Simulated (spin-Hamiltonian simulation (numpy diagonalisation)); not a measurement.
# Energy levels of Gd³⁺ in a magnetic field

Levels of a spin Hamiltonian for Gd³⁺ with the field along z. Spin S = 7/2; g = 1.9913; D = 228 MHz.

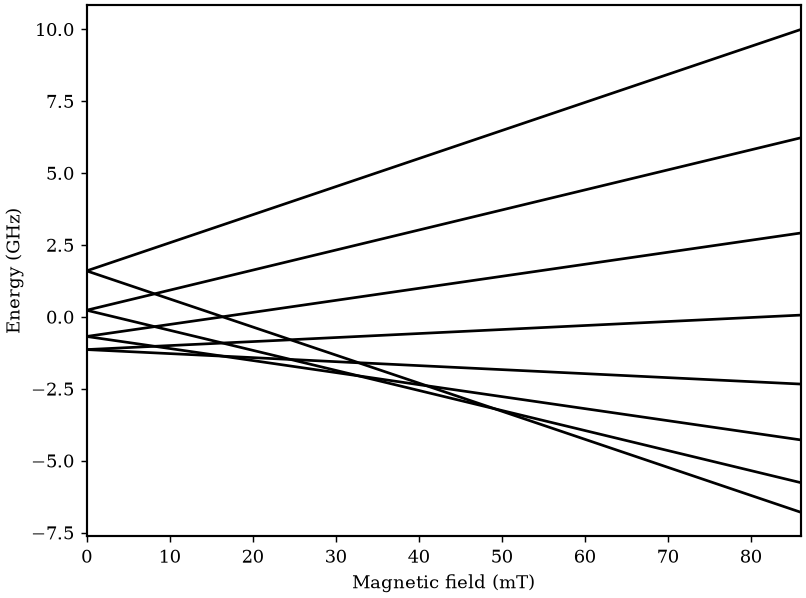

The diagram has 8 levels: 2S + 1 = 8 for the electron spin; the nucleus is left out. At zero field they fall into four groups between 0 and 2740 MHz above the lowest. The splitting is the zero-field splitting of the electron spin. No allowed transition of 9.4 GHz occurs in this range of field. Several levels cross or nearly cross as the Zeeman energy overtakes the zero-field splitting.

Values given without a source come from calculations.
